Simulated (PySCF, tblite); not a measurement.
# C4H8Br2O2Si: geometry, infrared bands and NMR shifts

Aim: predict the infrared bands and NMR shifts of C4H8Br2O2Si (`CCO/C(Br)=C/O[SiH2]Br`).

Programs: tblite 0.8.0 and PySCF 2.14.0, with density-fitted response routines of our own. Each step states its level of theory. These are calculated values for one molecule in the gas phase, unless marked as measured. Atoms count from 0, in the outputs and in this text.

### 1 Starting geometry

17 atoms, charge 0, multiplicity 1; geometry from: force field or distance geometry start.

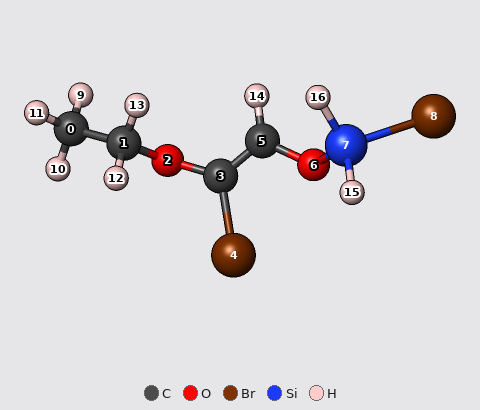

The starting geometry (carbon dark grey, oxygen red, bromine brown, silicon blue, hydrogen pink), atoms numbered.

### 2 Geometry optimisation with GFN2-xTB

The job: settings as JSON, then the geometry in Å.

```
{"job": {"kind": "relax", "xc": "GFN2-xTB", "basis": "xTB"}, "charge": 0, "multiplicity": 1}
C     -3.399200     0.133400    -0.110700
C     -1.959000    -0.053100     0.260400
O     -1.109700    -0.102000    -0.848100
C      0.249300    -0.255400    -0.838000
Br     0.922700    -2.050600    -1.018200
C      1.111100     0.728300    -0.685000
O      2.467300     0.371600    -0.688500
Si     3.508400     0.748400     0.641100
Br     5.224300     1.943700    -0.235200
H     -3.505200     1.065500    -0.695800
H     -3.674400    -0.774500    -0.722100
H     -4.073400     0.222400     0.790200
H     -1.800500    -1.014000     0.851300
H     -1.662800     0.789500     0.922700
H      0.773800     1.750400    -0.567800
H      4.071800    -0.450300     1.290500
H      2.848500     1.608200     1.643300
```

Command:

```
$ OMP_NUM_THREADS=1 python probes_run.py task.json out
```

This one command runs all jobs of the session in turn.

Log:

```text
step      E/eV     max force
  0    -836.17189    2.674
  1    -836.48113    1.677
  2    -836.61362    0.961
  3    -836.67840    0.674
  4    -836.71313    0.339
  5    -836.72719    0.303
  6    -836.74702    0.389
  7    -836.76349    0.332
  8    -836.77824    0.259
  9    -836.78726    0.234
 10    -836.79491    0.196
 11    -836.80234    0.229
 12    -836.80966    0.222
 13    -836.81523    0.220
 14    -836.81909    0.140
 15    -836.82222    0.159
 16    -836.82512    0.139
 17    -836.82774    0.162
 18    -836.82991    0.135
 19    -836.83162    0.094
 20    -836.83300    0.108
 21    -836.83422    0.132
 22    -836.83569    0.120
 23    -836.83759    0.113
 24    -836.83954    0.104
 25    -836.84115    0.088
 26    -836.84271    0.117
 27    -836.84476    0.152
 28    -836.84736    0.168
 29    -836.84982    0.111
 30    -836.85160    0.102
 31    -836.85307    0.113
 32    -836.85476    0.150
 33    -836.85681    0.163
 34    -836.85889    0.108
 35    -836.86080    0.109
 36    -836.86290    0.143
 37    -836.86574    0.153
 38    -836.86923    0.155
 39    -836.87265    0.150
 40    -836.87580    0.140
 41    -836.87946    0.181
 42    -836.88520    0.291
 43    -836.89454    0.370
 44    -836.90177    0.473
 45    -836.91393    0.238
 46    -836.92393    0.186
 47    -836.93554    0.259
 48    -836.94060    0.195
 49    -836.94747    0.204
 50    -836.95461    0.207
 51    -836.96054    0.212
 52    -836.96680    0.158
 53    -836.97229    0.136
 54    -836.97737    0.240
 55    -836.98201    0.148
 56    -836.98505    0.096
 57    -836.98731    0.096
 58    -836.98876    0.102
 59    -836.99109    0.102
 60    -836.99292    0.107
 61    -836.99419    0.075
 62    -836.99506    0.072
 63    -836.99606    0.084
 64    -836.99739    0.089
 65    -836.99900    0.080
 66    -837.00036    0.076
 67    -837.00126    0.065
 68    -837.00200    0.069
 69    -837.00298    0.082
 70    -837.00436    0.085
 71    -837.00609    0.095
 72    -837.00814    0.109
 73    -837.01100    0.176
 74    -837.01559    0.242
 75    -837.02188    0.251
 76    -837.02971    0.246
 77    -837.02371    0.381
 78    -837.03934    0.222
 79    -837.04251    0.146
 80    -837.04656    0.112
 81    -837.05461    0.134
 82    -837.05670    0.182
 83    -837.05817    0.119
 84    -837.05911    0.075
 85    -837.05990    0.071
 86    -837.06070    0.069
 87    -837.06114    0.061
 88    -837.06144    0.057
 89    -837.06187    0.059
 90    -837.06287    0.070
 91    -837.06358    0.073
 92    -837.06418    0.052
 93    -837.06453    0.050
 94    -837.06482    0.051
 95    -837.06516    0.046
 96    -837.06556    0.047
 97    -837.06592    0.048
 98    -837.06627    0.043
 99    -837.06664    0.047
100    -837.06721    0.053
101    -837.06780    0.053
102    -837.06844    0.055
103    -837.06901    0.065
104    -837.06967    0.070
105    -837.07046    0.069
106    -837.07135    0.071
107    -837.07218    0.053
108    -837.07281    0.062
109    -837.07330    0.067
110    -837.07376    0.069
111    -837.07414    0.057
112    -837.07446    0.035
113    -837.07478    0.042
114    -837.07520    0.057
115    -837.07576    0.073
116    -837.07684    0.074
117    -837.07805    0.068
118    -837.07901    0.059
119    -837.07972    0.067
120    -837.08021    0.061
121    -837.08059    0.070
122    -837.08079    0.048
123    -837.08116    0.047
124    -837.08144    0.038
125    -837.08172    0.037
126    -837.08203    0.030
127    -837.08225    0.028
128    -837.08239    0.018
129    -837.08246    0.014
130    -837.08250    0.015
131    -837.08253    0.014
132    -837.08257    0.015
133    -837.08263    0.015
134    -837.08269    0.016
135    -837.08276    0.018
136    -837.08284    0.021
137    -837.08295    0.024
138    -837.08313    0.029
139    -837.08338    0.042
140    -837.08366    0.037
141    -837.08388    0.028
142    -837.08405    0.033
143    -837.08419    0.026
144    -837.08431    0.032
145    -837.08440    0.021
146    -837.08446    0.020
147    -837.08452    0.021
148    -837.08459    0.022
149    -837.08471    0.026
150    -837.08490    0.034
151    -837.08516    0.032
152    -837.08547    0.034
153    -837.08575    0.033
154    -837.08605    0.064
155    -837.08617    0.062
156    -837.08654    0.027
157    -837.08676    0.032
158    -837.08703    0.038
159    -837.08726    0.031
160    -837.08768    0.038
161    -837.08796    0.080
162    -837.08841    0.045
163    -837.08884    0.048
164    -837.08967    0.062
165    -837.09011    0.054
166    -837.09078    0.080
167    -837.09135    0.044
168    -837.09158    0.045
169    -837.09171    0.029
170    -837.09177    0.014
171    -837.09181    0.012
172    -837.09183    0.008
```

Along the way: (not every step is listed)

| step | energy from step 0 (eV) | largest force (eV/Å) |
| --- | --- | --- |
| 0 | 0.0000 | 2.6735 |
| 1 | -0.3092 | 1.6766 |
| 2 | -0.4417 | 0.9609 |
| 3 | -0.5065 | 0.6743 |
| 4 | -0.5412 | 0.3395 |
| 5 | -0.5553 | 0.3031 |
| 6 | -0.5751 | 0.3893 |
| 7 | -0.5916 | 0.3322 |
| 8 | -0.6064 | 0.2591 |
| 23 | -0.6657 | 0.1127 |
| 38 | -0.6973 | 0.1549 |
| 53 | -0.8004 | 0.1364 |
| 68 | -0.8301 | 0.0687 |
| 83 | -0.8863 | 0.1187 |
| 98 | -0.8944 | 0.0435 |
| 113 | -0.9029 | 0.0423 |
| 128 | -0.9105 | 0.0179 |
| 143 | -0.9123 | 0.0259 |
| 158 | -0.9151 | 0.0376 |
| 167 | -0.9195 | 0.0439 |
| 168 | -0.9197 | 0.0453 |
| 169 | -0.9198 | 0.0288 |
| 170 | -0.9199 | 0.0142 |
| 171 | -0.9199 | 0.0122 |
| 172 | -0.9199 | 0.0075 |

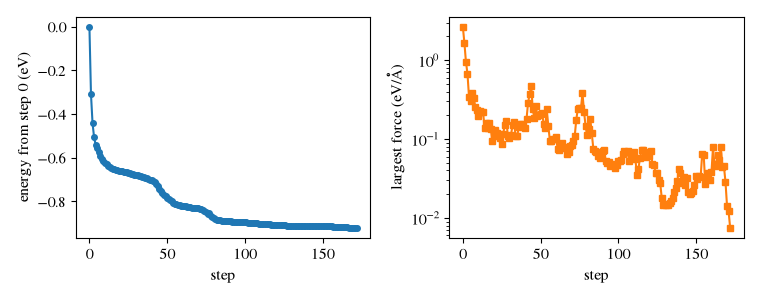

Energy and force, step by step.

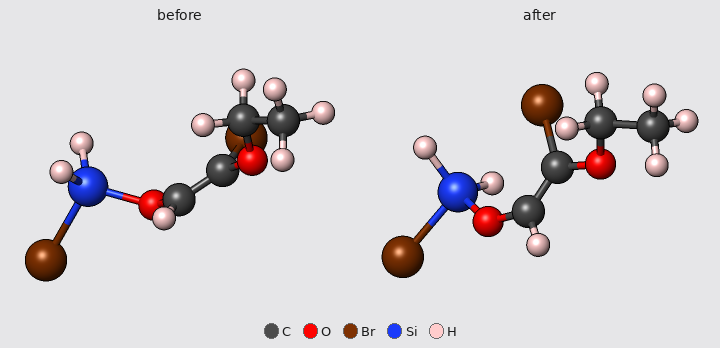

Before and after, at one scale.

Distances of close pairs at the start and the end, largest changes first:

| bond | before (Å) | after (Å) | change (Å) |
| --- | --- | --- | --- |
| O6–Si7 | 1.730 | 1.624 | -0.107 |
| C5–O6 | 1.402 | 1.330 | -0.073 |
| Si7–Br8 | 2.267 | 2.198 | -0.069 |
| C0–H11 | 1.129 | 1.086 | -0.043 |
| C0–H10 | 1.129 | 1.086 | -0.042 |
| C1–H12 | 1.139 | 1.098 | -0.041 |
| C1–O2 | 1.397 | 1.431 | +0.033 |
| O2–C3 | 1.368 | 1.337 | -0.031 |

The next job starts from the end point, and lists it.

### 3 Harmonic vibrations with GFN2-xTB

The job: settings as JSON, then the geometry in Å.

```
{"job": {"kind": "ir", "xc": "GFN2-xTB", "basis": "xTB"}, "charge": 0, "multiplicity": 1}
C     -3.360448    -0.135021    -0.372431
C     -2.028239    -0.003216     0.340093
O     -1.001309     0.050539    -0.654588
C      0.259850     0.156989    -0.223166
Br     0.898337    -1.284054     0.896957
C      1.065646     1.146658    -0.594534
O      2.362192     1.299354    -0.341426
Si     3.554540     0.465244     0.378653
Br     5.214791     1.835539    -0.066646
H     -3.516522     0.717085    -1.027910
H     -3.375168    -1.041130    -0.971478
H     -4.162118    -0.176645     0.358841
H     -1.852568    -0.864350     0.998008
H     -1.995591     0.913443     0.943312
H      0.652874     1.939853    -1.208125
H      3.852266    -0.787220    -0.287763
H      3.424469     0.428422     1.822293
```

Log:

```text
mode    cm-1     km/mol
  1      30.8      0.33
  2      42.8      0.43
  3      60.4      4.11
  4      69.9     15.10
  5      85.0      3.36
  6     114.4      8.02
  7     145.4      2.14
  8     176.1      1.34
  9     201.2      0.50
 10     292.5      7.37
 11     333.2      5.00
 12     379.2      1.29
 13     451.1     19.75
 14     476.0      8.23
 15     490.8      9.23
 16     533.7    117.25
 17     633.8     29.14
 18     674.0      1.86
 19     750.6     25.92
 20     770.7    220.47
 21     787.2     12.57
 22     797.8    681.94
 23     834.6      0.64
 24     905.2     18.59
 25    1071.0     38.92
 26    1101.9     83.29
 27    1127.2     58.66
 28    1138.6     22.09
 29    1235.2    586.81
 30    1250.4      5.08
 31    1262.4    191.33
 32    1336.3      2.59
 33    1401.9      5.97
 34    1469.6      4.95
 35    1471.5      1.14
 36    1488.3      5.30
 37    1710.5     14.93
 38    2365.8    220.83
 39    2386.9     85.82
 40    2896.2     35.99
 41    2916.0     28.58
 42    3034.3     10.83
 43    3054.8     16.15
 44    3055.4     10.40
 45    3058.7     17.55
```

Which atoms move in the most intense modes:

| cm⁻¹ | km/mol | atoms |
| --- | --- | --- |
| 534 | 117.2 | H16 38 %, H15 38 %, Si7 15 % |
| 771 | 220.5 | Si7 33 %, C5 17 %, O6 14 %, H16 12 % |
| 798 | 681.9 | H16 49 %, H15 41 % |
| 1102 | 83.3 | O2 28 %, C3 22 %, C1 14 % |
| 1235 | 586.8 | C5 26 %, O6 23 %, C3 21 %, H14 19 % |
| 1262 | 191.3 | H14 67 %, O6 25 % |
| 2366 | 220.8 | H16 53 %, H15 42 % |
| 2387 | 85.8 | H15 55 %, H16 43 % |

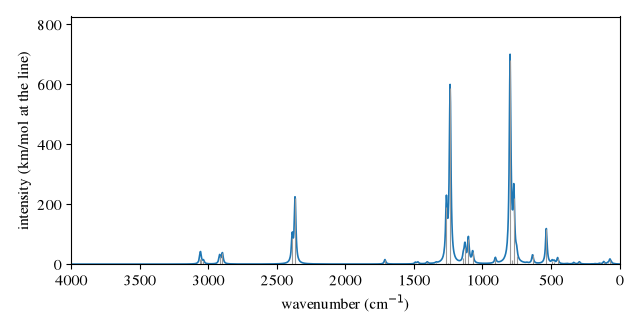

The infrared spectrum from these modes, unscaled. Lines are broadened to a width of 14 cm⁻¹ (Lorentzian).

### 4 Shielding tensors: PBE0/pcSseg-1

The job, as its differences from that of step 3:

```diff
@@ -1,2 +1,2 @@
-{"job": {"kind": "ir", "xc": "GFN2-xTB", "basis": "xTB"}, "charge": 0, "multiplicity": 1}
+{"job": {"kind": "nmr", "xc": "PBE0", "basis": "pcSseg-1"}, "charge": 0, "multiplicity": 1}
 C     -3.360448    -0.135021    -0.372431
```

Method: GIAO PBE0/pcSseg-1 NMR shielding, non-relativistic, gas phase.

Log:

```text
coarse grid: 71936 points
cycle   1  E = -5743.7400749709  dE = -1.058e+00  |g| = 1.234e+00  |ddm| = 3.998e+00
cycle   2  E = -5743.5631139873  dE =  1.770e-01  |g| = 1.346e+00  |ddm| = 1.601e+00
cycle   3  E = -5743.8365642359  dE = -2.735e-01  |g| = 4.182e-01  |ddm| = 1.359e+00
cycle   4  E = -5743.8676112314  dE = -3.105e-02  |g| = 1.039e-01  |ddm| = 3.716e-01
cycle   5  E = -5743.8694422522  dE = -1.831e-03  |g| = 4.876e-02  |ddm| = 1.305e-01
cycle   6  E = -5743.8699432501  dE = -5.010e-04  |g| = 8.927e-03  |ddm| = 4.618e-02
cycle   7  E = -5743.8699580664  dE = -1.482e-05  |g| = 2.309e-03  |ddm| = 7.980e-03
cycle   8  E = -5743.8699590362  dE = -9.698e-07  |g| = 6.115e-04  |ddm| = 1.921e-03
final grid: 148304 points
cycle   9  E = -5743.8699271632  dE =  1.795e-08  |g| = 8.547e-04  |ddm| = 1.648e-03
cycle  10  E = -5743.8699270258  dE =  1.374e-07  |g| = 1.218e-03  |ddm| = 1.472e-03
cycle  11  E = -5743.8699272885  dE = -2.627e-07  |g| = 8.654e-05  |ddm| = 8.590e-04
cycle  12  E = -5743.8699272894  dE = -9.122e-10  |g| = 9.387e-06  |ddm| = 6.540e-05
converged SCF energy = -5743.8699272894

GIAO shielding tensors (ppm)
atom      isotropic    diamagn.    paramagn.     s11        s22        s33       span
  0 C      169.969     246.381     -76.413    154.770    168.908    186.228     31.457
  1 C      114.513     246.634    -132.121     77.924    100.623    164.993     87.069
  2 O      212.616     399.512    -186.896    146.708    220.899    270.242    123.534
  3 C       39.560     254.460    -214.900    -17.242     48.279     87.642    104.884
  4 Br    2226.361    3125.683    -899.323   1674.056   2121.561   2883.464   1209.408
  5 C       51.593     251.662    -200.068    -29.843     81.928    102.694    132.537
  6 O      249.854     392.284    -142.431    211.388    253.282    284.891     73.503
  7 Si     368.743     875.691    -506.948    327.263    373.288    405.678     78.415
  8 Br    2587.905    3123.164    -535.259   2217.150   2722.818   2823.746    606.596
  9 H       30.171      28.690       1.482     25.803     28.575     36.137     10.334
 10 H       30.245      28.950       1.295     25.924     28.868     35.942     10.018
 11 H       30.629      26.496       4.133     26.439     27.634     37.815     11.376
 12 H       27.300      31.677      -4.378     21.207     28.332     32.361     11.154
 13 H       28.361      31.285      -2.924     23.980     28.478     32.624      8.645
 14 H       24.765      30.796      -6.030     20.470     25.669     28.157      7.687
 15 H       25.455      27.916      -2.461     18.965     27.296     30.102     11.137
 16 H       25.454      28.129      -2.675     18.901     27.217     30.243     11.343
```

Wall time 2 min (1 thread of Arm Neoverse N1, shared host); peak memory 1.2 GiB.

Shifts follow as δ = σ(reference) − σ, with reference shieldings (ppm) from runs at the same level and on the same kind of geometry: ¹H TMS 31.72, ¹³C TMS 186.9, ²⁹Si TMS 349.2, ¹⁷O H2O 336.1, ⁷⁹Br HBr 2622. The references are single molecules in the gas phase, so shifts against H2O, NH3, PH3, H3PO4 or CFCl3 are not on the usual liquid scales and can be off by tens of ppm. Atoms listed in one row are averaged.

| atoms | environment | σ (ppm) | δ (ppm) | δ scaled to CDCl3 |
| --- | --- | --- | --- | --- |
| C3 | alkene carbon bearing oxygen | 39.6 | 147.4 | 127.1 |
| C5 | alkene carbon bearing oxygen | 51.6 | 135.3 | 130.2 |
| C1 | sp3 CH2 bonded to O | 114.5 | 72.4 | 68.8 |
| C0 | methyl carbon | 170.0 | 17.0 | 14.6 |
| H14 | hydrogen on an alkene carbon bearing oxygen | 24.77 | 6.95 | 6.66 |
| H15, H16 | hydrogen on a silicon bonded to Br, O | 25.45 | 6.26 | – |
| H12, H13 | hydrogen on an sp3 CH2 bonded to O | 27.83 | 3.89 | 3.77 |
| H9, H10, H11 | hydrogen on a methyl carbon | 30.35 | 1.37 | 1.40 |
| O2 | ether oxygen | 212.6 | 123.5 | – |
| O6 | oxygen bonded to C, Si | 249.9 | 86.2 | – |
| Br4 | bromine bonded to C | 2226 | 396 | – |
| Br8 | bromine bonded to Si | 2588 | 34 | – |
| Si7 | silicon bonded to Br, O, 2 H | 368.7 | -19.6 | – |

The scaled column applies a straight-line fit of computed shieldings to shifts measured in CDCl3, with any fitted terms for Cl, Br or S neighbours (root-mean-square error 0.16 ppm for H, 1.9 ppm for C).

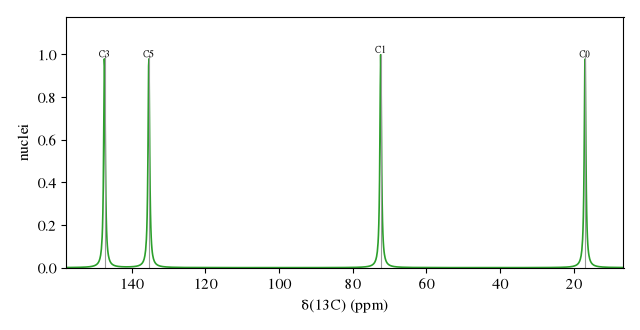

¹³C lines at the computed shifts, without couplings. Lines are broadened to a width of 0.52 ppm (Lorentzian).

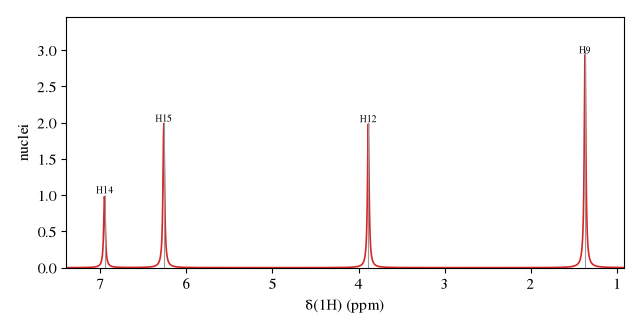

¹H lines at the computed shifts, without couplings. Lines are broadened to a width of 0.02 ppm (Lorentzian).

The run also stored atomic charges by several schemes (e):

| atoms | Mulliken | IAO | Hirshfeld | ESP fit |
| --- | --- | --- | --- | --- |
| C0 | -0.28 | -0.42 | -0.12 | -0.34 |
| C1 | 0.01 | -0.05 | 0.01 | 0.37 |
| O2 | -0.45 | -0.32 | -0.10 | -0.24 |
| C3 | 0.08 | 0.05 | 0.03 | -0.21 |
| Br4 | -0.16 | -0.02 | 0.02 | 0.02 |
| C5 | 0.30 | 0.02 | 0.01 | 0.26 |
| O6 | -0.58 | -0.57 | -0.19 | -0.33 |
| Si7 | 0.87 | 0.94 | 0.35 | 0.30 |
| Br8 | -0.37 | -0.27 | -0.13 | -0.16 |

IAO charges:

C0 -0.42; C1 -0.05; O2 -0.32; C3 0.05; Br4 -0.02; C5 0.02; O6 -0.57; Si7 0.94; Br8 -0.27; H9 0.15; H10 0.15; H11 0.15; H12 0.14; H13 0.13; H14 0.18; H15 -0.13; H16 -0.13

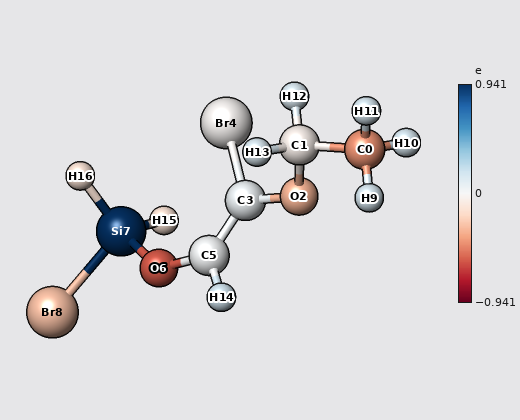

IAO charges, as colours on the atoms.

Mayer bond orders: C0–C1 1.08, C1–O2 0.85, O2–C3 1.04, C3–Br4 0.96, C3–C5 1.75, C5–O6 0.98, O6–Si7 0.90, Si7–Br8 0.95.

### 5 What came out

```
                                                              quantity                         value
                             strongest single infrared mode (GFN2-xTB)          798 cm⁻¹, 682 km/mol
                                          zero-point energy (GFN2-xTB)                 71.3 kcal/mol
                                ¹³C shifts against TMS (PBE0/pcSseg-1)  147.4, 135.3, 72.4, 17.0 ppm
¹H shifts against TMS (PBE0/pcSseg-1, means over atoms taken as alike)    6.95, 6.26, 3.89, 1.37 ppm
                                ¹⁷O shifts against H2O (PBE0/pcSseg-1)               123.5, 86.2 ppm
                               ⁷⁹Br shifts against HBr (PBE0/pcSseg-1)                   396, 34 ppm
                               ²⁹Si shifts against TMS (PBE0/pcSseg-1)                     -19.6 ppm
```

The optimisation took 172 steps and gained 0.920 eV; among the close pairs (by a distance rule), O6–Si7 changed most, from 1.730 to 1.624 Å. No mode is imaginary among the 45: a minimum at this level. The strongest single mode, at 798 cm⁻¹, moves mainly H16 and H15. GFN2-xTB is a fitted tight-binding method: band positions and strengths are rough. Its intensities can rank the bands wrongly. C3 stands next to heavy halogen, whose spin-orbit shielding this run leaves out, so the computed shift lies too far downfield, most of all for carbon beside Br or I. H14 (hydrogen on an alkene carbon bearing oxygen) lies farthest downfield among hydrogen, at 6.95 ppm; olefinic region. At PBE0/pcSseg-1: The widest tensor belongs to Br4: span 1209 ppm, with a paramagnetic part of -899 ppm. Spin-orbit coupling is left out, which matters for shieldings and couplings at and beside the heavy atoms.
